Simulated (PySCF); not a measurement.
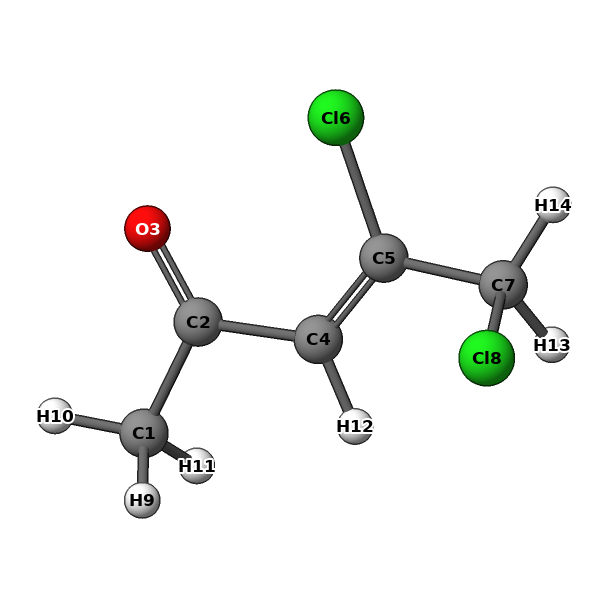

The questions are on isotropic NMR shieldings of the H atoms. Geometry: an image of a reaction path computed with GFN2-xTB, not a minimum. Level of theory: GIAO PBE0/pcSseg-1 NMR shielding, non-relativistic, gas phase (PySCF 2.14.0).

List the isotropic NMR shieldings of the H atoms.

```
atom  σ (ppm)
  H9    29.35
 H10    29.59
 H11    29.39
 H12    24.97
 H13    27.32
 H14    27.72
```

The PBE0/pcSseg-1 NMR shielding run behind this (14 atoms in its input) took 44 s (wall time) on one thread of Arm Neoverse N1, with a peak memory of 0.87 GiB. The host was shared, so the time is rough.
